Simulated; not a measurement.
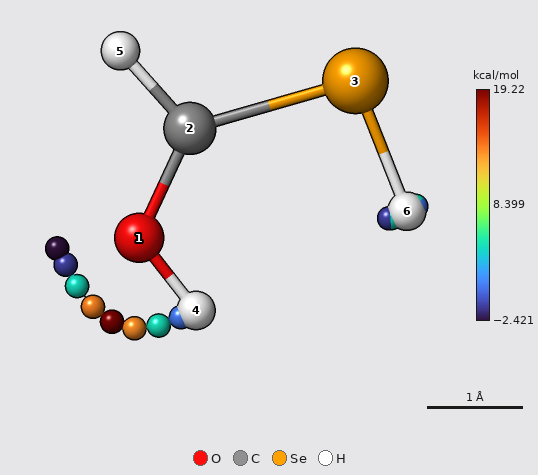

NEB run on CH3OSe (charge +1). Images are numbered from 0 (start) to 8 (end). The start is drawn whole; smaller spheres mark the moving atoms (H) in the later images, joined by lines and coloured by the energy of the image relative to the start. Style: ball-and-stick. Shown face on.

All numbers below come from RKS PBE0/def2-SVPD. Settings: 7 movable images; climbing image; force threshold 0.05 eV/Å; iteration limit 60; starting path by image-dependent pair potential.

What moves, how far, and at what cost in energy?

The motion is an in-plane inversion: the angle C2–O1–H4 opens from 117° to 180° on the way and closes on the other side (115° at the end). No bond forms or breaks between the ends. Among the angles between lasting bonds that change up to the highest image: C2–O1–H4 117.3° → 179.7°, O1–C2–H5 113.5° → 117.9°. The energy climbs by 19.2 kcal/mol to image 4 and then falls by 21.6 kcal/mol, so the end point sits at −2.4 kcal/mol. The band converged in 8 iterations. The largest component of the band force went from 1.5 to 0.017 eV/Å. The climbing image converged on the top of the path. Its vibrational analysis gives 2 imaginary modes over 30i cm⁻¹, so it isn't confirmed as a transition state.

Wall time of the runs: PBE0/def2-SVPD vibrational analysis, 51 s; PBE0/def2-SVPD path search (6 atoms), 1.9 min. They ran on 2 threads of AMD EPYC 7B13 (Zen 3). Launch command: `dft run input.yaml --threads 2 --pin off --max-ram 3072MiB --backend cpu --events-out ev --progress --plain --runs-dir out`. The times give a sense of scale, and aren't a controlled comparison. The hosts were shared, and the program was a development build.
